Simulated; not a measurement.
CH5BOSi (SMILES O=BC[SiH3])

Input

```
crystal:
  periodic: [false, false, false]
  atoms:
    - symbol: C
      position_ang: [-1.099673, -0.841890, 1.871591]
    - symbol: B
      position_ang: [-1.866459, 0.420915, 2.257542]
    - symbol: O
      position_ang: [-2.471512, 1.425705, 2.539485]
    - symbol: Si
      position_ang: [-0.662181, -0.918738, 0.026740]
    - symbol: H
      position_ang: [-1.706728, -1.724798, 2.132546]
    - symbol: H
      position_ang: [-0.169899, -0.892833, 2.462395]
    - symbol: H
      position_ang: [0.077341, -2.186881, -0.243909]
    - symbol: H
      position_ang: [-1.910740, -0.889019, -0.788705]
    - symbol: H
      position_ang: [0.198528, 0.244293, -0.335585]
basis:
  gaussian:
    orbitals: def2-TZVPD
output:
  forces: true
  orbitals: {seedname: orbitals}
hamiltonian:
  xc: {name: PBE0}
```

Run with:

```sh
dft run input.yaml --threads 2 --pin off --max-ram 4350MiB --events-out events.jsonl --progress --plain --runs-dir runs
```

Geometry: PBE0-D3(BJ)/def2-SVP.

These are results of isolated molecule in a Gaussian basis; Kohn-Sham density functional theory, functional PBE0, not measurements.

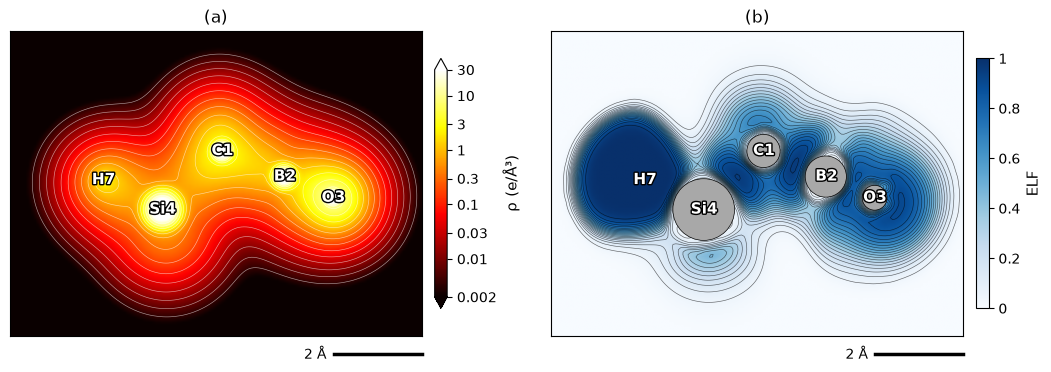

Figure 1. (a) total electron density; (b) electron localisation function on the plane of atoms C1, Si4 and H7. Grey discs cover the atomic cores in the ELF map.

What does the map show?

- The section cuts through C, B, O, Si and H sites.
- B–O (1.21 Å): ρ at the midpoint is about 3 e/Å³; the ELF peaks at about 0.85 between the atoms, as expected for a polar covalent bond.
- C–B (1.53 Å): ρ is about 1.5 e/Å³ halfway; the ELF peaks at about 0.95 between the atoms: localised, covalent bonding.
- C–Si (1.90 Å): ρ at the midpoint is about 0.9 e/Å³; the ELF peaks at about 0.95 between the atoms (a shared electron pair).
- Si–H (1.49 Å): the density is about 0.81 e/Å³ at the midpoint; the ELF climbs to about 1 towards the hydrogen, as it does in any bond to H.
- The ELF also peaks beside O3, away from the bonds: lone-pair regions.

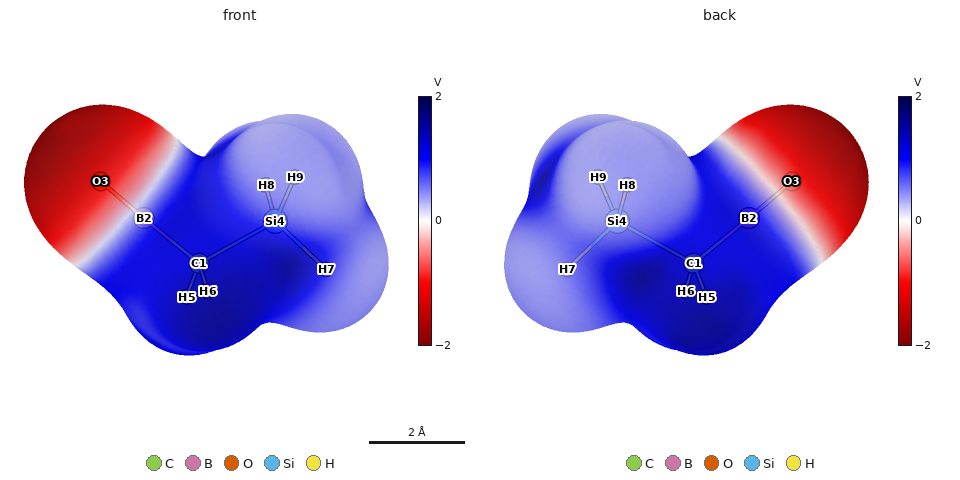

Figure 2. The molecular electrostatic potential painted on the density surface at 0.002 e/bohr³, seen from the front and from behind; red is negative and blue positive.

Describe the electrostatic potential map.

The most negative region (about −1.9 V) lies over O3, the most positive (about +1.6 V) over Si4, H5 and H6. O3 is a likely acceptor of a hydrogen bond.

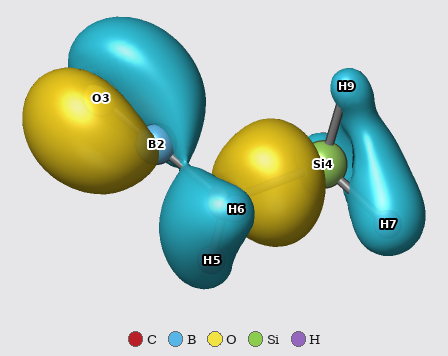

Figure 3. The HOMO at ±0.08 Å⁻³ᐟ² (yellow and cyan are the two phases), seen at a tilt.

Describe this orbital and give its energy.

By Hirshfeld shares it lies mainly on O3 (about 50 %), C1 (about 15 %), B2 (about 15 %) and Si4 (about 10 %). Its energy is −9.41 eV.

Timing: the run behind this (9 atoms in its input) needed 2.5 s (wall time) on 2 threads of Intel Xeon 6975P-C (Granite Rapids). The host was shared, and the program was a development build.
